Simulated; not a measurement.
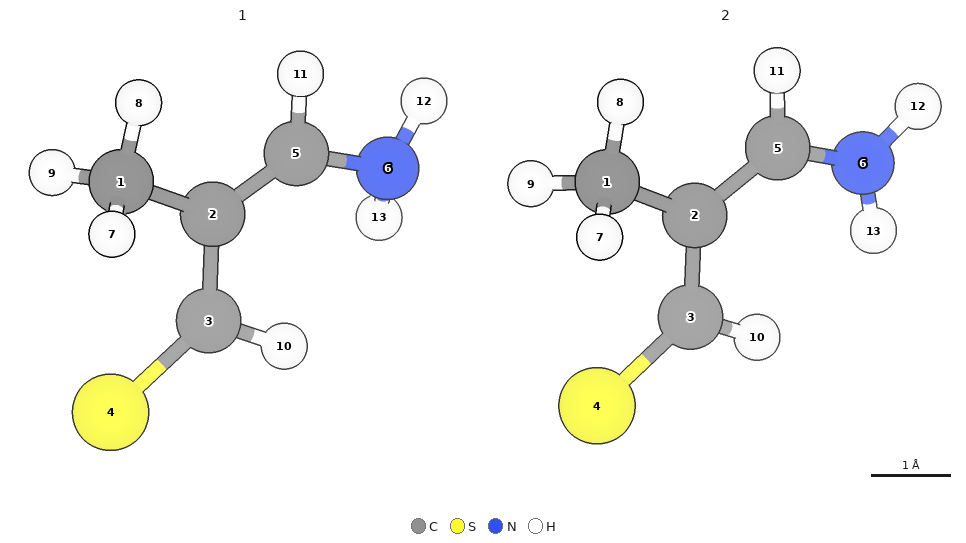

Two geometries of C4H7NS, drawn at one scale. One is the start of a relaxation, the other its converged end. The picture is a ball-and-stick view, seen at a tilt.

Level of theory: RKS r2SCANh/def2-SVP. Set-up: no spin polarisation; force threshold 0.015 eV/Å; at most 40 steps.

Q: Which one is relaxed?

A: Structure 2 is the relaxed one. The run was meant to prepare an end point of a later path (inversion) calculation, from a guessed geometry; whether the relaxed structure still is that end point isn't judged here. H13 moves most after the best rigid fit: 0.30 Å. By element the largest moves are H 0.30 Å, S 0.16 Å, N 0.15 Å, C 0.09 Å. Among the contacts that change: C2–C3 1.488 → 1.427 Å, C3–S4 1.702 → 1.645 Å, C1–H7 1.050 → 1.100 Å, C2–C5 1.330 → 1.379 Å. Bond angles that change, for instance: H7–C1–H9 114.2° → 105.8°, H12–N6–H13 110.5° → 117.6°, C5–N6–H13 114.8° → 121.9°. Over 9 geometry steps the energy falls by 0.446 eV. Largest force component: 2.8 eV/Å at the start, 0.002 eV/Å at the end.

Time and hardware: the r2SCANh/def2-SVP relaxation behind this (13 atoms in its input) took 60 s of wall time on 2 threads of Arm Neoverse V2, with a peak memory of 0.31 GiB. The host was shared, and the program was a development build.
